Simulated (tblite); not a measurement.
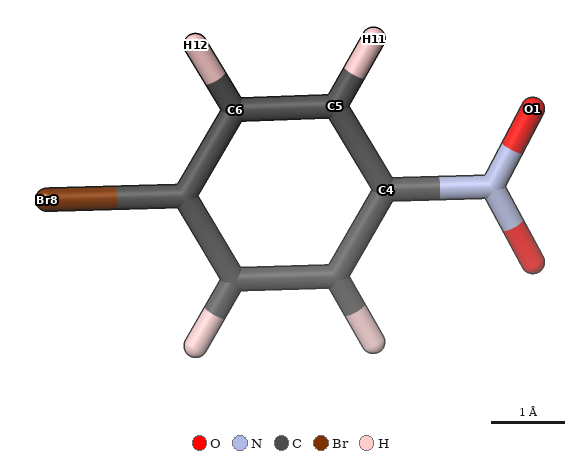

This is the input geometry for a relaxation of C6H4BrNO2. The picture is a stick view, seen at a tilt.

Theory: tblite 0.8.0, GFN2-xTB geometry optimisation, gas phase.

```xyz
14

O    -2.9751    0.9679    0.4818
N    -2.3977   -0.0783    0.1966
O    -2.9398   -1.1795    0.0330
C    -0.9312   -0.0248    0.0706
C    -0.2587    1.1813    0.2778
C     1.1290    1.2258    0.1457
C     1.8416    0.0665   -0.1657
Br    3.7292    0.1330   -0.3213
C     1.1774   -1.1504   -0.3514
C    -0.2233   -1.2010   -0.2281
H    -0.8001    2.0950    0.5110
H     1.6527    2.1658    0.2982
H     1.7196   -2.0513   -0.5842
H    -0.7243   -2.1506   -0.3862
```

What does the optimiser find from here?

The atom that moves furthest after the best rigid fit is O3 (0.054 Å). Largest moves by element: O 0.054 Å, H 0.051 Å, N 0.044 Å, C 0.031 Å, Br 0.030 Å. Near-neighbour distances that change, for instance: N2–C4 1.473 → 1.444 Å, N2–O3 1.238 → 1.211 Å, C9–C10 1.407 → 1.380 Å, O1–N2 1.229 → 1.211 Å. Among the angles between lasting bonds that change: C4–C10–H14 122.1° → 119.4°. The energy falls by 0.106 eV in 14 geometry steps. Cost: 0.1 s on 1 thread of Arm Neoverse V2, on a shared host.

The structure at the end:

```xyz
14

O    -2.9282    0.9498    0.4693
N    -2.3538   -0.0823    0.2010
O    -2.8927   -1.1534    0.0294
C    -0.9159   -0.0319    0.0761
C    -0.2571    1.1773    0.2678
C     1.1171    1.2259    0.1499
C     1.8122    0.0634   -0.1578
Br    3.6996    0.1299   -0.3199
C     1.1573   -1.1466   -0.3485
C    -0.2171   -1.1938   -0.2316
H    -0.8296    2.0604    0.5068
H     1.6479    2.1537    0.2944
H     1.7189   -2.0367   -0.5849
H    -0.7594   -2.1160   -0.3741
```

After the run, drawn alike:

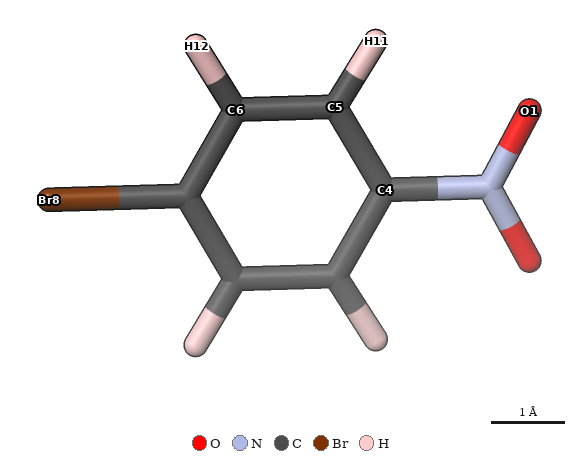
